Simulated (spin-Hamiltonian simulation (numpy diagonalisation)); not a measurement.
# Energy levels of a nitrogen-centred radical in a magnetic field

Levels of a spin Hamiltonian for a nitrogen-centred radical with the field along y. Spin S = 1/2; g = 2.0079, 2.0050 and 2.0022 along x, y and z; A⊥(¹⁴N) = 20.0 MHz and A∥(¹⁴N) = 79.3 MHz.

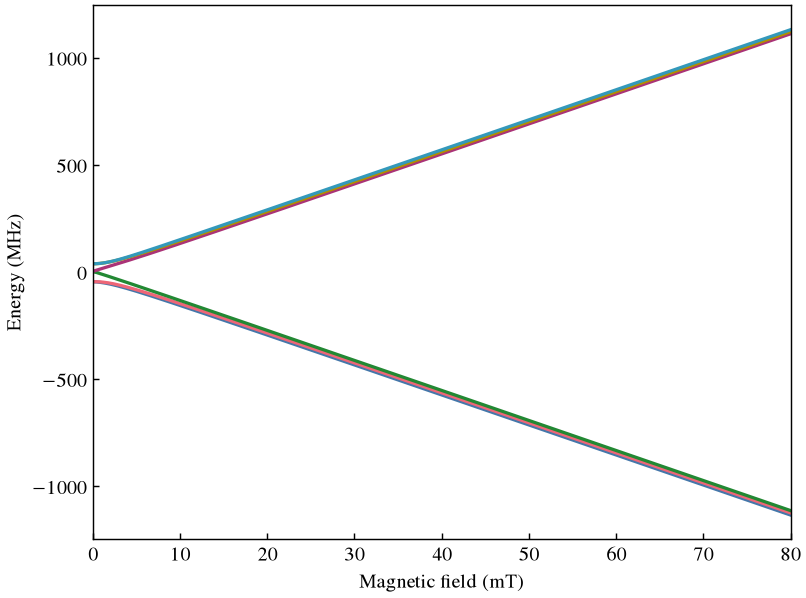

The diagram has 6 levels: 2S + 1 = 2 for the electron spin times 2I + 1 = 3 for the ¹⁴N nucleus. At zero field they fall into three groups between 0 and 83.8 MHz above the lowest. The splitting comes from the hyperfine coupling alone. Towards strong fields the slopes approach ±g μ_B/2h = ±14.0 GHz/T. Within each bundle neighbouring levels end up about |A|/2 = 10.0 MHz apart, with A the hyperfine coupling along y.

Unless a measurement is named, the values are calculated.
